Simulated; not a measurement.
```sh
dft run in.yaml --threads 2 --pin off --events-out ev --progress --plain --max-ram 4352MiB
```

```yaml
crystal:
  periodic: [false, false, false]
  atoms:
    - {symbol: F, position_ang: [1.790298, -0.176455, 1.138515]}
    - {symbol: C, position_ang: [0.704734, -0.069065, 0.448088]}
    - {symbol: C, position_ang: [-0.321977, 0.032923, -0.205125]}
    - {symbol: Na, position_ang: [-2.173055, 0.212599, -1.381478]}
basis:
  gaussian: {orbitals: def2-TZVPP}
hamiltonian: {xc: r2scan, dispersion: d4}
```

What structure does this define?

It has 4 atoms: 2 carbon, 1 fluorine and 1 sodium (C2FNa). This geometry has C∞v symmetry. All atoms lie on one line. Coordination: 2 C linear.

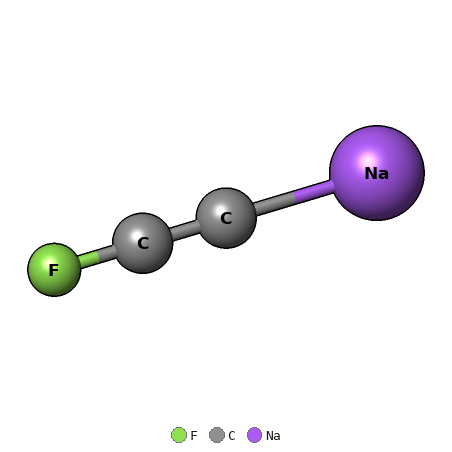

Time and hardware: the r2SCAN-D4/def2-TZVPP run behind this (4 atoms in its input) took 2.4 s of wall time on 2 threads of Arm Neoverse V1. The host was shared with other jobs. The program was a development build.
